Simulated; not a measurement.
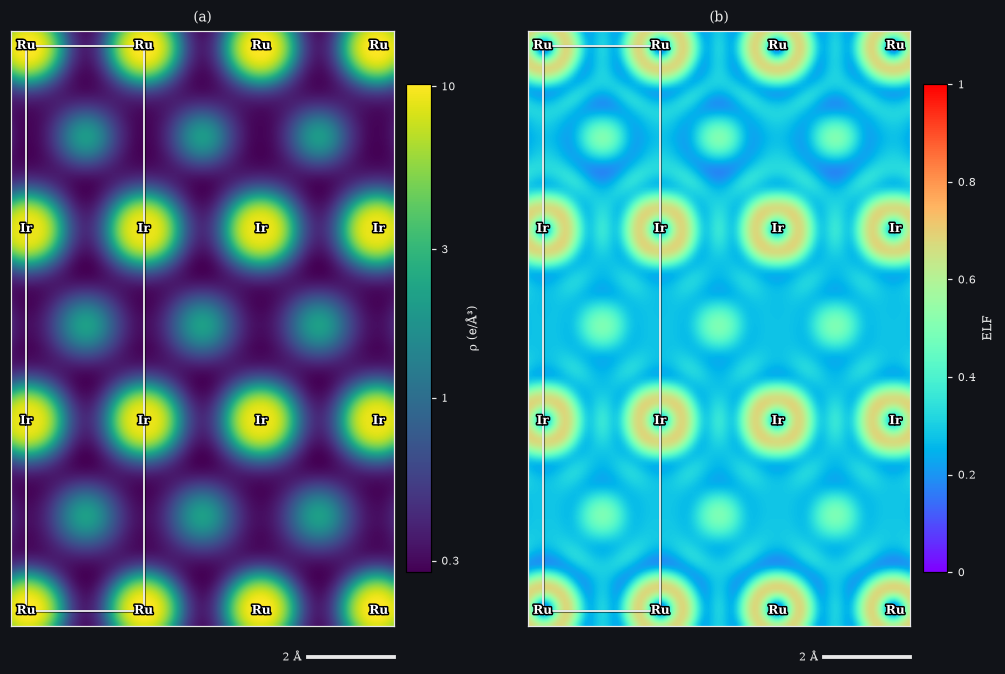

Figure 1: Ir$_{2}$Ru. (a) valence charge density (pseudo); (b) electron localisation function on the (100) plane of the conventional cell.

Space group P-3m1; a structure generated by program, which may or may not match a known phase; computed pressure about −17 GPa in this cell; computed without spin polarisation.

All numbers below come from DFT LDA, scalar-relativistic, plane waves, PAW.

The density is the valence pseudo-density of a PAW calculation; it isn't the true density close to the nuclei.

```xyz
6
Lattice="2.7410 0.0000 0.0000 -1.3705 2.3738 0.0000 0.0000 0.0000 13.1729" Properties=species:S:1:pos:R:3 pbc="T T T"
Ru    1.3705    0.7913   12.1257
Ru    0.0000    1.5825    1.0472
Ir    1.3705    0.7913    3.2210
Ir    1.3705    0.7913    7.7017
Ir    0.0000    1.5825    9.9519
Ir    0.0000    1.5825    5.4712
```

### Describe what can be read from this map.

Atoms in the plane: Ru and Ir.
Atoms just off the plane (Ru, 0.8 Å away and Ir, 0.8 Å away) can leave unmarked features too.
Ir–Ir (2.74 Å): ρ is about 0.43 e/Å³ halfway; the ELF is about 0.35 at the midpoint.
Ru–Ru (2.74 Å): ρ is about 0.37 e/Å³ halfway; the ELF is about 0.30 at the midpoint.
Between the atoms the lowest density in this plane is 0.28 e/Å³.
The features right at Ru and Ir lie inside the PAW spheres, where the map follows smoothed inner orbitals and isn't to be read closely.

Time and hardware: the LDA single point behind this (6 atoms in its input) took 24 s of wall time on 4 threads of Intel Xeon 6975P-C (Granite Rapids), with a peak memory of 1.1 GiB. Launch command: `dft run input.yaml --threads 4 --pin off --max-ram 8192MiB --backend cpu --events-out ev --progress --plain --runs-dir out`. The host was shared, and the program was a development build.
